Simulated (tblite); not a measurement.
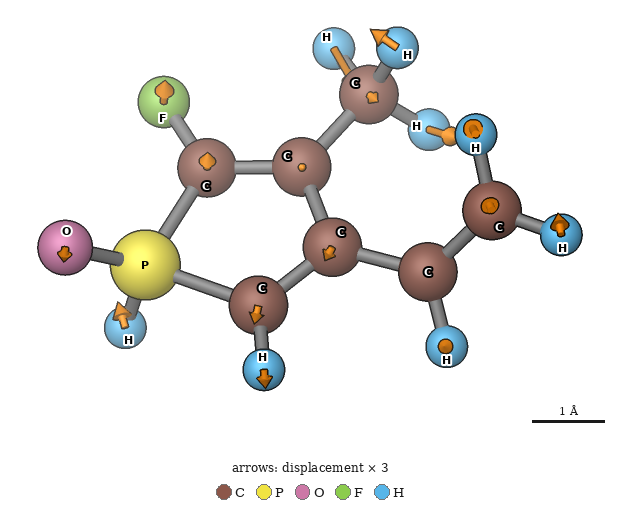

This is a relaxation of C7H8FOP. The starting structure is drawn; orange arrows show the displacements, 3 times their true length. The two geometries are superimposed by the best rigid fit.

Style: ball-and-stick. Shown at a tilt.

These are results of tblite, GFN2-xTB geometry optimisation, gas phase, not measurements. 

Describe the change and its energy.

An H atom moves most after the best rigid fit: 0.31 Å. Largest moves by element: H 0.31 Å, F 0.16 Å, C 0.12 Å, O 0.08 Å, P 0.02 Å. Some distances before and after: C–P 1.772 → 1.821 Å, O–P 1.505 → 1.461 Å, H–P 1.414 → 1.395 Å, C–C 1.439 → 1.458 Å. Bond angles that change, for instance: C–C–C 128.5° → 123.6°, C–C–C 110.8° → 114.9°, C–C–P 114.6° → 110.9°. The energy falls by 20.6 kJ/mol in 59 geometry steps.

Time and hardware: the GFN2-xTB geometry optimisation behind this (18 atoms in its input) took 0.38 s on one thread of Arm Neoverse V2, with a peak memory of 0.18 GiB. The host was shared with other jobs, which can slow a run.
